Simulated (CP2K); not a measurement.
# C2H2Cl2Si (SMILES C#C[SiH](Cl)Cl): PM3

Aim: the vertical singlet–triplet gap of C2H2Cl2Si at PM3, from 2 runs. 

Program for the calculation: CP2K 2026.2.

12 further runs of the same task are left out: 7 that didn't finish, 5 set aside as unsound or not needed.

**1. The structure to begin with**

C2H2Cl2Si has 7 atoms, charge 0, and is taken as a singlet. SMILES: `C#C[SiH](Cl)Cl`. The shape is that of a PBE0-D4/def2-TZVP optimisation.

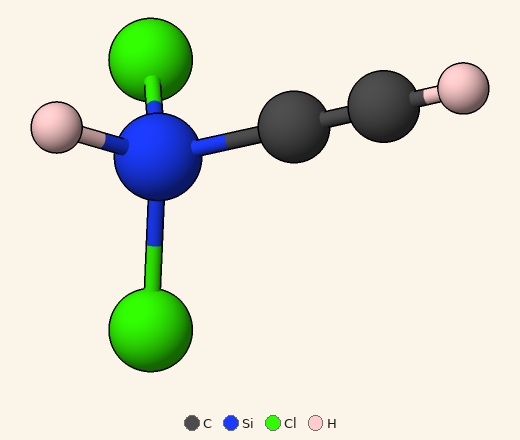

The structure, seen from a chosen angle (carbon dark grey, silicon blue, chlorine green, hydrogen pink).

**2. A single-point energy at PM3**

Contents of molecule.xyz:

```xyz
7

C      0.222100    -0.669300     1.881600
C      0.127700    -0.285200     0.743200
Si     0.012700     0.282700    -0.968900
Cl    -1.510600    -0.698400    -1.899200
Cl    -0.353700     2.286200    -0.986900
H      0.302500    -1.008200     2.889500
H      1.260700     0.024000    -1.705100
```

Contents of gas.inp:

```
&GLOBAL
    PROJECT gas
    RUN_TYPE ENERGY
    PRINT_LEVEL MEDIUM
&END GLOBAL
&FORCE_EVAL
    METHOD Quickstep
    &DFT
        CHARGE 0
        MULTIPLICITY 1
        &QS
            METHOD PM3
            EPS_DEFAULT 1.0E-10
            &SE
                &COULOMB
                    CUTOFF [angstrom] 50
                    RC_RANGE [angstrom] 0
                &END COULOMB
                &EXCHANGE
                    CUTOFF [angstrom] 50
                    RC_RANGE [angstrom] 0
                &END EXCHANGE
            &END SE
        &END QS
        # no periodic images
        &POISSON
            PERIODIC NONE
            POISSON_SOLVER ANALYTIC
        &END POISSON
        &SCF
            SCF_GUESS ATOMIC
            EPS_SCF 1.0E-06
            MAX_SCF 50
            &OT ON
                MINIMIZER DIIS
                PRECONDITIONER FULL_ALL
            &END OT
            &OUTER_SCF
                EPS_SCF 1.0E-06
                MAX_SCF 5
            &END OUTER_SCF
        &END SCF
        &PRINT
            &MOMENTS
                PERIODIC F
                REFERENCE COM
                MAX_MOMENT 1
            &END MOMENTS
            &MO_CUBES
                NLUMO 3
                NHOMO -1
                WRITE_CUBE F
            &END MO_CUBES
            &HIRSHFELD OFF
            &END HIRSHFELD
        &END PRINT
    &END DFT
    # atoms, cell and kinds
    &SUBSYS
        # box in angstrom
        &CELL
            ABC [angstrom] 10.8 11.3 12.8
            PERIODIC NONE
        &END CELL
        &TOPOLOGY
            COORD_FILE_NAME molecule.xyz
            COORD_FILE_FORMAT XYZ
            &CENTER_COORDINATES
            &END CENTER_COORDINATES
        &END TOPOLOGY
    &END SUBSYS
&END FORCE_EVAL
```

The run is started by

```
$ OMP_NUM_THREADS=1 cp2k.psmp -i gas.inp -o gas.out
```

Output, cut to the lines that bear on the results:

```text
CP2K| version string:                                       CP2K version 2026.2
[...]
 GLOBAL| Method name                                                        CP2K
[...]
 GLOBAL| Run type                                                         ENERGY
[...]
                             - Atoms:                                          7
[...]
                             - Spherical basis functions:                     22
[...]
 Number of electrons:                                                         28
[...]
     1 OT DIIS     0.15E+00    0.0     0.30931607       -31.3628872639 -3.14E+01
[...]
     5 OT DIIS     0.15E+00    0.0     0.00000047       -35.8252655870 -2.88E-10
  *** SCF run converged in     5 steps ***
  Core-core repulsion energy [eV]:                           1469.45065664543654
  Core Hamiltonian energy [eV]:                             -1472.69492764410802
  Two-electron integral energy [eV]:                        -1943.22156530490952
  Electronic energy [eV]:                                   -2444.30571029656267
  Total energy [eV]:                                         -974.85505365112613
  Atomic reference energy [eV]:                               973.33876658352688
  Heat of formation [kcal/mol]:                               -34.96641321964440
[...]
 SE_DIPOLE| Moment [Debye]         -1.91390885       1.11048629      -1.20718937
 SE_DIPOLE| Derivative [a.u.]       0.00000000       0.00000000       0.00000000
 *** WARNING in qs_scf_post_se.F:140 :: Printing of MO cube files not ***
 *** implemented for Semi-Empirical method.                           ***
 ENERGY| Total FORCE_EVAL ( QS ) energy [hartree]            -35.825265587007074
[...]
```

It took 0.52 s on 1 thread of Arm Neoverse V2, shared host.

**3. The triplet**

molecule.xyz is that of step 2.

Contents of run.inp:

```
&GLOBAL
    PROJECT_NAME run
    RUN_TYPE ENERGY
    PRINT_LEVEL MEDIUM
&END GLOBAL
&FORCE_EVAL
    METHOD Quickstep
    &DFT
        MULTIPLICITY 3
        UNRESTRICTED_KOHN_SHAM T
        &QS
            METHOD PM3
            EPS_DEFAULT 1.0E-10
            &SE
                &COULOMB
                    CUTOFF [angstrom] 50
                    RC_RANGE [angstrom] 0
                &END COULOMB
                &EXCHANGE
                    CUTOFF [angstrom] 50
                    RC_RANGE [angstrom] 0
                &END EXCHANGE
            &END SE
        &END QS
        # no periodic images
        &POISSON
            PERIODIC NONE
            POISSON_SOLVER ANALYTIC
        &END POISSON
        &SCF
            SCF_GUESS ATOMIC
            EPS_SCF 1.0E-06
            MAX_SCF 50
            &OT
                MINIMIZER DIIS
                PRECONDITIONER FULL_ALL
            &END OT
            &OUTER_SCF
                EPS_SCF 1.0E-06
                MAX_SCF 5
            &END OUTER_SCF
        &END SCF
        &PRINT
            &MOMENTS
                PERIODIC F
                REFERENCE COM
                MAX_MOMENT 1
            &END MOMENTS
            &MO_CUBES
                NLUMO 3
                NHOMO -1
                WRITE_CUBE F
            &END MO_CUBES
            &HIRSHFELD OFF
            &END HIRSHFELD
        &END PRINT
    &END DFT
    &SUBSYS
        &CELL
            ABC 10.8 11.3 12.8
            PERIODIC NONE
        &END CELL
        &TOPOLOGY
            COORD_FILE_NAME molecule.xyz
            COORD_FILE_FORMAT XYZ
            &CENTER_COORDINATES
            &END CENTER_COORDINATES
        &END TOPOLOGY
    &END SUBSYS
&END FORCE_EVAL
```

The run is started by

```
$ OMP_NUM_THREADS=1 cp2k.psmp run.inp > run.out
```

Output, cut to the lines that bear on the results:

```text
CP2K| version string:                                       CP2K version 2026.2
[...]
 GLOBAL| Method name                                                        CP2K
[...]
 GLOBAL| Run type                                                         ENERGY
[...]
                             - Atoms:                                          7
[...]
                             - Spherical basis functions:                     22
[...]
 Number of electrons:                                                         15
[...]
     1 OT DIIS     0.15E+00    0.0     0.18930012       -30.9046735066 -3.09E+01
[...]
    45 OT SD       0.15E+00    0.0     0.00000093       -35.6766416773 -4.20E-09
  *** SCF run converged in    45 steps ***
  Core-core repulsion energy [eV]:                           1469.45065664543654
  Core Hamiltonian energy [eV]:                             -1467.87329811998961
  Two-electron integral energy [eV]:                        -1944.77629983955239
  Electronic energy [eV]:                                   -2440.26144803976558
  Total energy [eV]:                                         -970.81079139432916
  Atomic reference energy [eV]:                               973.33876658352688
  Heat of formation [kcal/mol]:                                58.29649738716908
[...]
 SE_DIPOLE| Moment [Debye]         -1.92960588       1.06915586      -1.05286678
 SE_DIPOLE| Derivative [a.u.]       0.00000000       0.00000000       0.00000000
 *** WARNING in qs_scf_post_se.F:140 :: Printing of MO cube files not ***
 *** implemented for Semi-Empirical method.                           ***
 ENERGY| Total FORCE_EVAL ( QS ) energy [hartree]            -35.676641677318536
[...]
```

Run time: 1.3 s. Hardware: 1 thread of Arm Neoverse V2, shared host.

**4. Results**

At PM3:

| quantity | value |
| --- | --- |
| singlet: total energy | -35.82527 Eh |
| singlet: dipole moment | 2.52 D |
| singlet: heat of formation | -35.0 kcal/mol |
| triplet: total energy | -35.67664 Eh |
| triplet: dipole moment | 2.44 D |
| triplet: heat of formation | 58.3 kcal/mol |
| vertical energy of the triplet above the singlet | 4.044 eV |

**Reading.** At this shape the triplet lies 4.04 eV (93 kcal/mol) above the singlet.
